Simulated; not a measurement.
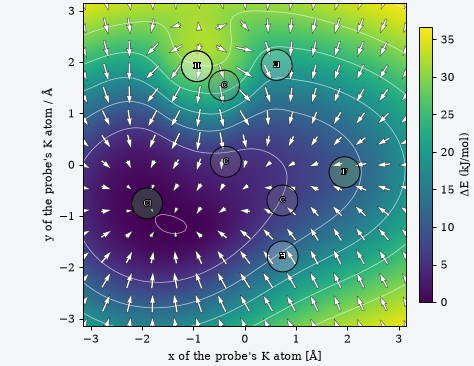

Energy landscape of C₃H₄ClF (SMILES CC(Cl)=CF) with the probe K+. The probe is moved over a plane parallel to the molecule's main plane, 3.59 Å above it. First axis: x of the probe's K atom. Second axis: y of the probe's K atom. Nothing is relaxed (molecule and probe rigid). Grid: 15 × 15 points. Energies are in kJ/mol, from the lowest grid point. Level of theory: RKS PBE0-D4/def2-SVP.

In the figure: a smooth colour map with a few white contour lines, arrows along the force (downhill), their lengths compressed, labelled circles for the molecule's atoms, projected on the plane. Between grid points the surface is interpolated. 

Where are the wells?

The lowest grid point is at x of the probe's K atom = −1.35 Å, y of the probe's K atom = −1.35 Å [nearest 1 Cl at 3.68 Å]. It is the only kind of minimum in the scanned range. The highest grid point, x of the probe's K atom = 3.15 Å, y of the probe's K atom = 3.15 Å, lies 36.6 kJ/mol above the lowest. Fitted over the points near the minimum, the curvatures are about 0.022 and 0.081 eV/Å² along the soft and the stiff direction.

Grid values (kJ/mol):

```
y of the probe's K atom ↓, x of the probe's K atom →  −3.15  −2.70  −2.25  −1.80  −1.35  −0.90  −0.45  0.00  0.45  0.90  1.35  1.80  2.25  2.70  3.15
                                                3.15   35.4   34.3   33.4   32.9   32.6   32.4   31.9  31.4  31.3  31.7  32.4  33.4  34.5  35.6  36.6
                                                2.70   31.7   30.3   29.4   29.4   30.9   32.0   30.9  28.6  27.7  27.9  28.6  29.7  31.0  32.4  33.9
                                                2.25   27.2   25.5   24.7   26.1   30.1   32.0   31.3  27.3  23.9  23.7  24.4  25.6  27.1  28.8  30.7
                                                1.80   22.2   20.2   19.3   21.8   26.7   28.6   28.5  25.0  19.8  19.3  20.0  21.3  23.0  25.0  27.3
                                                1.35   17.1   14.7   13.5   15.6   20.9   23.2   23.3  19.6  15.0  14.9  15.7  17.1  19.0  21.3  24.0
                                                0.90   12.4    9.6    8.0    9.1   13.4   16.1   16.0  12.5  10.4  10.8  11.9  13.5  15.6  18.2  21.2
                                                0.45    8.5    5.4    3.8    4.1    6.4    8.5    8.4   7.1   7.0   7.9   9.2  10.9  13.1  15.9  19.1
                                                0.00    5.8    2.9    1.6    1.6    2.7    3.9    4.4   4.6   5.3   6.4   7.8   9.6  11.9  14.9  18.2
                                               −0.45    4.4    1.8    0.8    0.6    1.2    2.1    2.9   3.7   4.9   6.4   7.9   9.8  12.3  15.2  18.6
                                               −0.90    4.3    1.7    0.5    0.1    0.2    0.7    1.7   3.3   5.4   7.5   9.5  11.6  14.1  16.9  20.2
                                               −1.35    5.5    2.6    1.0    0.3    0.0    0.4    2.0   4.6   7.5  10.1  12.4  14.7  17.1  19.8  22.7
                                               −1.80    8.0    4.8    2.8    1.9    1.8    2.8    5.0   8.0  11.1  14.0  16.5  18.8  21.1  23.5  26.0
                                               −2.25   11.6    8.5    6.5    5.6    5.8    7.2    9.6  12.6  15.8  18.7  21.2  23.4  25.4  27.4  29.4
                                               −2.70   16.0   13.3   11.5   10.8   11.3   12.7   15.0  17.8  20.8  23.5  25.8  27.8  29.5  31.2  32.8
                                               −3.15   20.8   18.6   17.2   16.7   17.2   18.6   20.6  23.1  25.7  28.1  30.1  31.8  33.2  34.5  35.6
```

Each point was launched as `dft run input.yaml --threads 1 --pin off --max-ram 2560MiB --backend cpu --events-out ev --progress --plain --runs-dir out`. The whole map (225 points run) took 49 min on 1 thread of Arm Neoverse N1, on a shared host.
